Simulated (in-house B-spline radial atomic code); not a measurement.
System: Am³⁴⁺ (Z = 95, 61 electrons), configuration [Kr] 4d10 4f13 5s1 7g1 (open shells shared over both j by 2j + 1). Method: Dirac-Hartree-Fock, average of configuration, Fermi nucleus, basis-set limit; computed with an in-house B-spline radial code.

```
Z = 95
electrons = 61.0
configuration = [Kr] 4d10 4f13 5s1 7g1
hamiltonian = dirac
method = hf
spin_polarised = False
nucleus = fermi
rms_radius = 5.9048
mass_number = 243
atomic_mass = 243.061379889
speed_of_light = 137.035999084
```

Wanted: the large and small radial components of the 7g7/2 spinor.

The spinor has κ = 4: the large component has l = 4 and 2 radial nodes (r = 0.692 and 1.34 bohr), the small one has l = 3. The small component carries 0.041 % of the norm; ⟨r⟩ = 1.71 bohr and the eigenvalue is −356.0 eV.

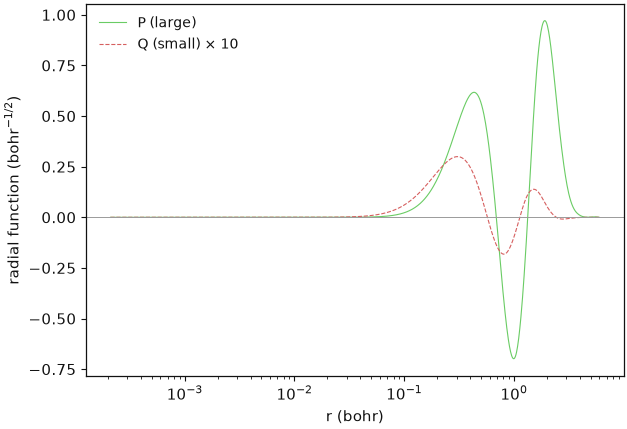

The run behind this took 1 s of wall time on one thread (processor not recorded).
